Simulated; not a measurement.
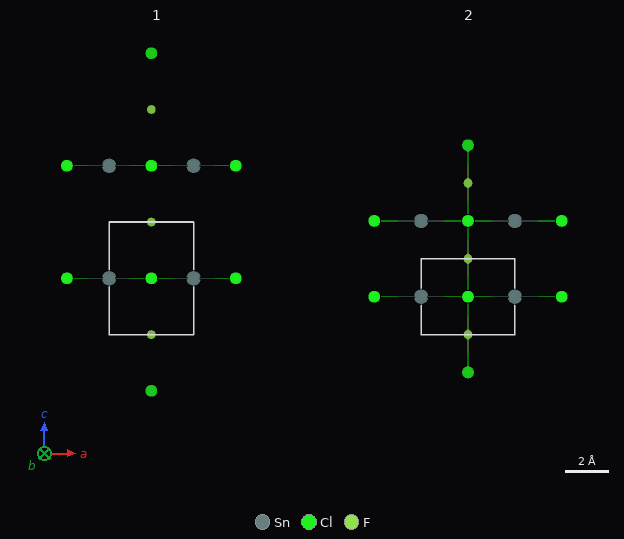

Two geometries of crystalline SnClF (a generated structure, set up in P4/mmm) (coarse preliminary run), drawn at one scale. One is the start of a relaxation, the other its converged end. The picture is a ball-and-stick view of the cell of the calculation, repeated 1 × 1 × 2 with one cell outlined, seen along the b axis.

The calculation used DFT PBE, scalar-relativistic, plane waves, PAW. Set-up: plane-wave cutoff 420 eV; k-point mesh 4 × 4 × 6; occupations gaussian; smearing width 0.1 eV; no spin polarisation; cell and atoms relaxed; force threshold 0.04 eV/Å; at most 70 steps.

Which one is relaxed?

Answer. Structure 1 is the relaxed one. No atom moves by more than 0.005 Å relative to the cell. Cell: a = b 4.403 → 3.966 Å (−9.9 %), c 3.560 → 5.286 Å (+48.5 %). Volume +20.5 %. Among the contacts that change: Cl–F 1.780 → 2.643 Å, Cl–Sn 3.113 → 2.805 Å. Bonds break, among them: Cl–F (1.78 → 2.64 Å). The space group stays P4/mmm (No. 123). The energy falls by 2.600 eV per cell of the calculation in 13 accepted moves (17 points after the start). All forces vanish by symmetry, so only the cell relaxes. Pressure: 13.33 GPa at the start and 0.17 GPa at the end. The line search rejected the trial step at point 7 of the run. The SCF was repeated 3 times at an unchanged geometry on a basis and grid sized afresh for the cell, which shifted the energy by 0.319 eV per cell of the calculation at most.

Cost: the PBE cell relaxation behind this (3 atoms in its input) needed 44 s on one thread of Arm Neoverse V1, with a peak memory of 0.35 GiB. Launch command: `dft run input.yaml --threads 1 --pin off --max-ram 2560MiB --backend cpu --events-out ev --progress --plain --runs-dir out`. The host was shared, and the program was a development build.
